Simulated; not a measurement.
Input of the run:

```
crystal:
  lattice:
    - [0.0, 2.4845068499, 2.4845068499]
    - [2.4845068499, 0.0, 2.4845068499]
    - [2.4845068499, 2.4845068499, 0.0]
  atoms:
    - { symbol: Er, position: [0.0, 0.0, 0.0], spin: 3.0 }
basis:
  ecutwfc: 600
  ecutrho_ratio: 5
kpoints:
  mp_grid: { grid: [5, 5, 5] }
hamiltonian:
  xc: pbe
  hubbard: { sites: [{ species: Er, l: f, u_eff: 6.0 }] }
scf:
  occupations: { method: gaussian, width: 0.05 }
output:
  forces: true
  stress: true
  eigenvalues: true
  populations: true
  hubbard: { sites: [{ species: Er, l: f }] }
magnetization:
  spin_polarized: true
```

How will the Er f shell be filled?

Counting eigenvalues over 0.6 as filled, Er has 12 filled f states (f¹²), 7 up and 5 down; the eigenvalues sum to 11.9.

The run may have settled in a state above the lowest, so this need not be the ground state. The k mesh is coarse for this system. The cell is at 8 GPa in this functional. Spin-orbit coupling is left out, which matters for Er.

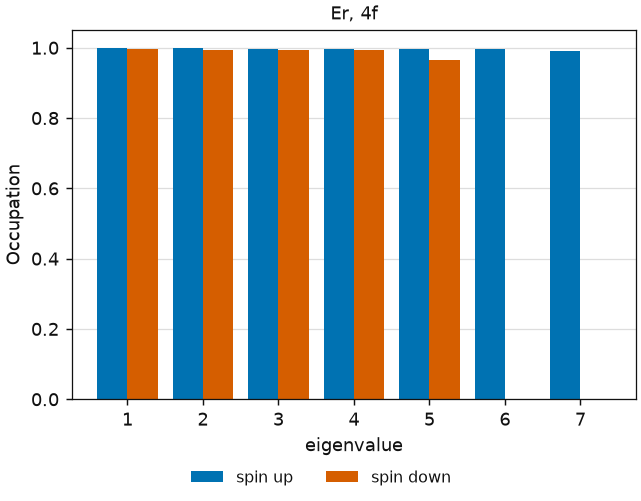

Eigenvalues of the local occupation matrix of the f shell (Löwdin-orthogonalised atomic projectors).

Figure made from data computed with an electronic-structure code.

Cost: the PBE+U single point behind this took 4.6 s (wall time) on 4 threads (processor not recorded). The program was a development build.
